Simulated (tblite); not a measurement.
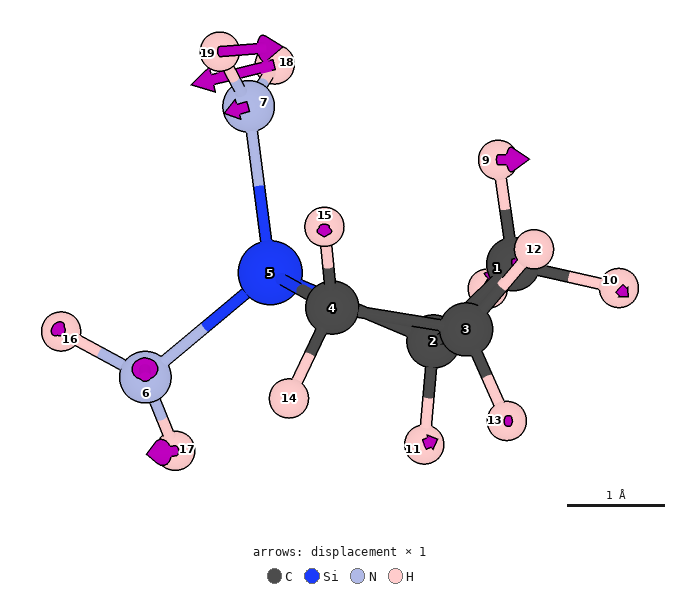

A relaxation of C₄H₁₂N₂Si. The starting structure is drawn; purple arrows show the displacements, at their true length. The two geometries are superimposed by the best rigid fit.

A ball-and-stick model, seen from a free direction.

These are results of tblite, GFN2-xTB geometry optimisation, gas phase, not measurements. 

Atoms of which element are displaced furthest, and by how much?

Answer. Hydrogen: up to 0.90 Å, against 0.39 Å for nitrogen.

Describe the change and its energy.

Answer. An H atom moves most after the best rigid fit: 0.90 Å. Largest moves by element: H 0.90 Å, N 0.39 Å, C 0.19 Å, Si 0.06 Å. Among the contacts that change: C–Si 1.853 → 1.921 Å, C–Si 1.869 → 1.913 Å, C–C 1.504 → 1.545 Å, C–H 1.126 → 1.090 Å. Bond angles that change, for instance: N–Si–N 118.1° → 103.9°, C–Si–N 114.3° → 126.5°, H–N–H 120.3° → 110.1°. After 106 geometry steps the energy has fallen by 61.7 kJ/mol.

Timing: the GFN2-xTB geometry optimisation behind this (19 atoms in its input) took 2.3 s of wall time on one thread of Intel Xeon at 2.5 GHz, with a peak memory of 0.18 GiB. The host was shared with other jobs, which can slow a run.
